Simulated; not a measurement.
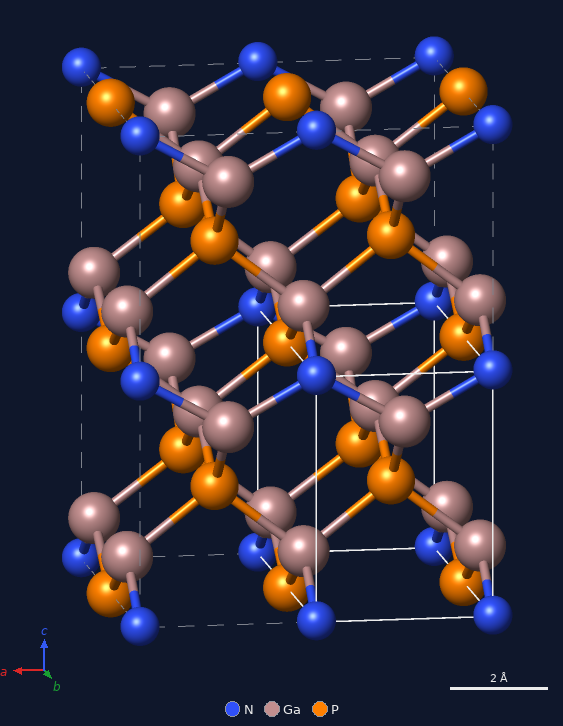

The structure above is drawn in ball-and-stick style and viewed from a general direction. The picture spans 2×1×2 cells, one conventional unit cell being drawn with solid lines.

Ga4P3N, space group Pmm2 (No. 25), a = 3.69 Å, b = 7.43 Å, c = 5.16 Å, α = 90.00°, β = 90.00°, γ = 90.00°.

Run with difference of finished runs, DFT, HSE06, plane waves, PAW and these settings: wavefunction cutoff 420 eV.

**Does it come out as a metal, or with a gap?**

A semiconductor at this level, with a gap of 0.71 eV.

The cell started as a structure type filled with these elements by a generator (whether the compound takes this form wasn't checked). Earlier steps of the study may have refined or changed the cell and positions. The program was used for an electronic-structure calculation on it.
